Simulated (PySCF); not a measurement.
Input

```
{"job": {"kind": "nmr", "xc": "PBE0", "basis": "pcSseg-1"}, "charge": 0, "multiplicity": 1}
C      2.494679     0.203823    -0.179756
C      1.505901    -0.415485    -0.473018
P      0.147851    -1.482183    -0.835324
C     -1.213513    -0.535563     0.030342
P     -1.464319     1.274655    -0.334216
H      3.340028     0.782684     0.055660
H     -0.077279    -0.923151    -2.107289
H     -2.156012    -1.048634    -0.196335
H     -1.058348    -0.637979     1.110953
H     -1.393883     1.153427    -1.723984
H     -0.119681     1.631077    -0.253235
```

Launched as:

```sh
OMP_NUM_THREADS=1 python probes_run.py task.json out
```

Geometry: GFN2-xTB.

All numbers below come from PySCF 2.14.0, PBE0/pcSseg-1, SCF density, gas phase, non-relativistic.

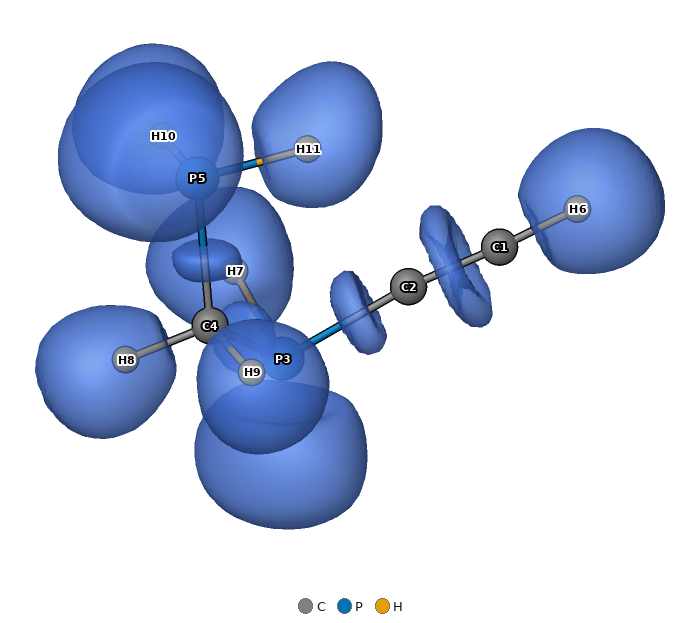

C$_{3}$H$_{6}$P$_{2}$ (SMILES C#CPCP). Isosurface of the electron localisation function at 0.85 (blue), seen at a tilt. Core shells and regions of very low density are left out.

Question: Where are the electrons localised?

Answer: The surface consists of one region between bonded C–C atoms (shared pairs), three regions between bonded C–P atoms (shared pairs), six regions around hydrogen nuclei and two lobes on P, pointing away from the bonds (lone pairs).

Values along some short contacts:
C–C (1.20 Å): the ELF peaks at about 0.85 between the atoms; a short, multiple covalent bond. C–P (1.76 Å): the ELF peaks at about 0.95 between the atoms (a shared electron pair).

Cost: the PBE0/pcSseg-1 NMR shielding run behind this (11 atoms in its input) needed 13 s of wall time on one thread of Arm Neoverse V2, with a peak memory of 0.74 GiB. The host was shared, so the time is rough.
